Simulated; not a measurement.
# Atoms in NaLaS₂

NaLaS₂ in the tetragonal space group P4̄m2; a = 5.009 Å and c = 3.953 Å. The picture shows the structure after relaxing cell and atoms with PBEsol.

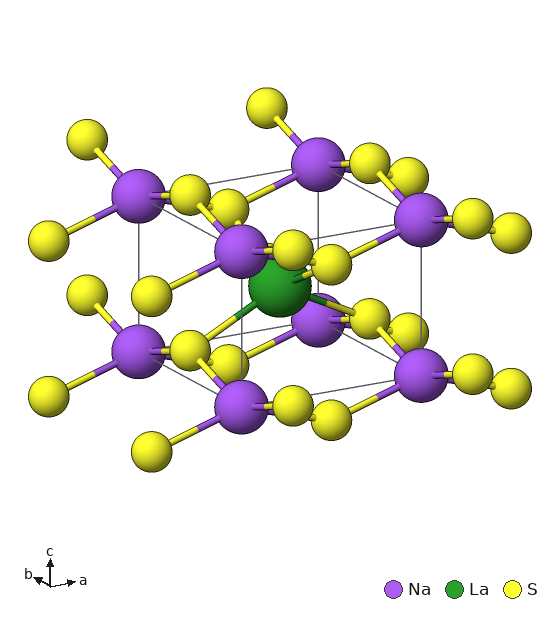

The frame is the conventional cell. Atoms beyond the cell are drawn where they complete the neighbours of those inside.

**How many S atoms surround each Na, and how far away?** Four S, 2.61 Å away.

**How many S atoms surround each La, and how far away?** Four S, 2.79 Å away.

The structure was constructed for the calculation and doesn't come from an experiment.

Run time: 23 s on 2 threads of Arm Neoverse V2, shared host (cell relaxation, PBEsol, NaLaS2, 4 atoms, k-mesh 6×6×8, cutoff 420 eV).
